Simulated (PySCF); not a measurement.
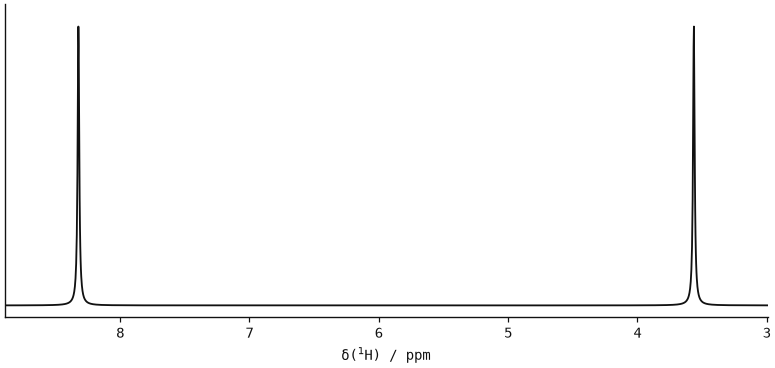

GIAO shifts, WP04/pcSseg-2 (IEF-PCM chloroform), PySCF, at a PBE0-D3(BJ)/def2-TZVP geometry (no frequency check), against TMS for ¹H computed at the same level. fully decoupled, line heights follow the number of nuclei, widths are arbitrary (no quadrupolar broadening); values of one conformer, averaged over methyl-type rotors and exact or near symmetry.

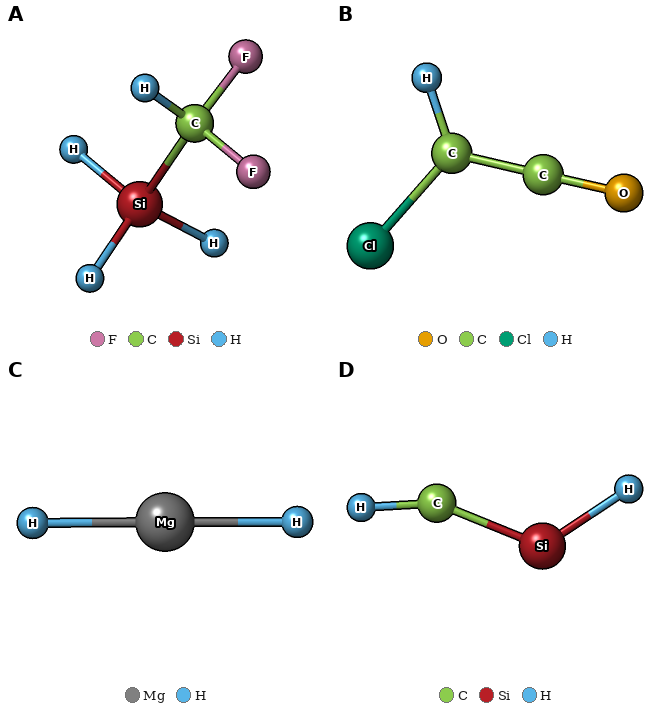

**Which molecule was computed? The candidates are drawn in the second picture.**

Structure D, CH₂Si, SMILES C#[SiH]. Its ¹H signals: 8.32 (1 H), 3.56 (1 H) ppm.

Timing: 4 timed runs behind this (WP04/pcSseg-2 NMR shielding; inputs of 3 to 8 atoms) took 0.63 to 24 s of wall time each, on one thread of Arm Neoverse V1. The hosts were shared with other jobs, which can slow a run.
